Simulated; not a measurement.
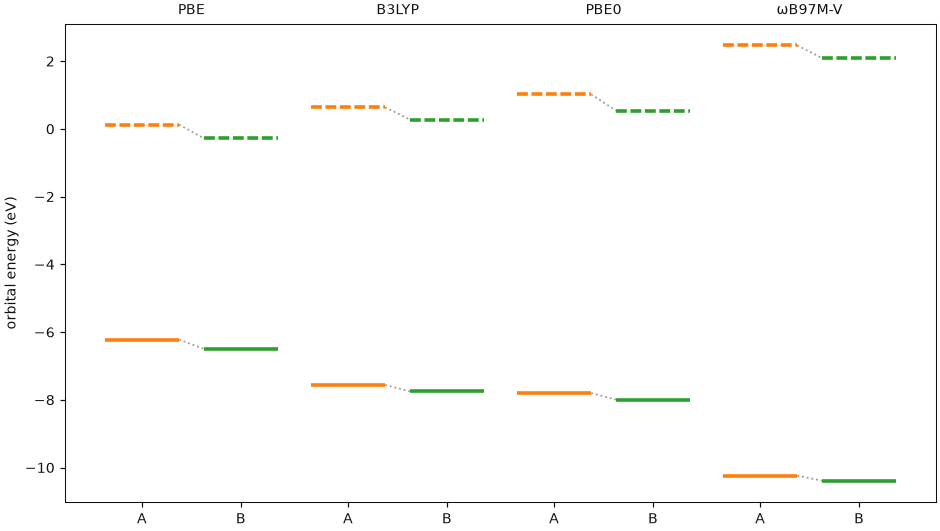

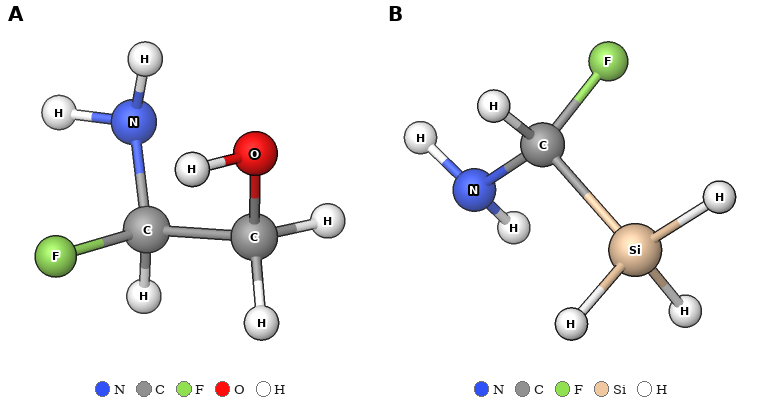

One change: A, C₂H₆FNO (SMILES N[C@H](F)CO), becomes B, CH₆FNSi (SMILES N[C@H](F)[SiH3]). CH₃O (bound through C) on C is replaced by SiH₃. HOMO (solid) and LUMO (dashed) computed in def2-TZVPP at PBE0-D4/def2-TZVP geometries, both minima by their frequencies, gas phase. Empty levels above zero depend strongly on the basis.

### What does the change do to HOMO and LUMO?

PBE: the HOMO falls by 0.27 eV, the LUMO falls by 0.40 eV, and the separation goes from 6.35 to 6.22 eV. B3LYP: the HOMO falls by 0.19 eV, the LUMO falls by 0.36 eV, and the separation goes from 8.20 to 8.03 eV. PBE0: the HOMO falls by 0.19 eV, the LUMO falls by 0.48 eV, and the separation goes from 8.82 to 8.54 eV. ωB97M-V: the HOMO falls by 0.15 eV, the LUMO falls by 0.37 eV, and the separation goes from 12.70 to 12.48 eV.

### Do the functionals agree on the effect?

They agree on the direction for both levels; the HOMO shift lies between −0.27 and −0.15 eV and the LUMO shift between −0.48 and −0.36 eV, while the separations themselves differ by up to 6.4 eV between functionals.

Caveats: one conformer of each flexible molecule.
